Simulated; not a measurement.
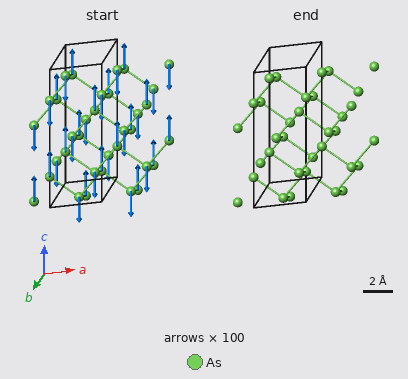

The structure of crystalline As (built on the A7 type) before (left) and after (right) a relaxation, at one scale. The blue arrows give the displacements (the part carried along by the change of the cell is left out), magnified 100 times.

Style: ball-and-stick. Shown: the conventional cell (3 times the calculation's cell), repeated 2 × 2 × 1 with one cell outlined, from a free direction. Lengths and directions refer to the drawn axes.

Case: volume 22.727 Å^3/atom.

These are results of DFT PBE, spin-orbit coupling, plane waves, PAW, not measurements. Settings: plane-wave cutoff 600 eV; k-point mesh 14 × 14 × 14; occupations gaussian; smearing width 0.05 eV; spin-orbit; cell relaxed at fixed volume; force threshold 0.04 eV/Å; at most 40 steps.

Summarise the run.

The largest moves relative to the cell, 0.021 Å, are those of As atoms. The drawn cell changes at constant volume: a = b 3.757 → 3.795 Å (+1.0 %), c 11.155 → 10.934 Å (−2.0 %). Near-neighbour distances that change, for instance: As–As 2.519 → 2.547 Å. The space group stays R-3m (No. 166). The energy falls by 4.2 meV per atom in 2 accepted moves (3 points after the start). Largest force component: 0.25 eV/Å at the start, 0.031 eV/Å at the end. The pressure goes from 1.75 to 0.20 GPa. At 1 point the geometry stayed and the basis and grid were re-selected for the new cell (energy shift of less than 0.05 meV per atom at most each time). The run took about 4 core-minutes on a shared host.
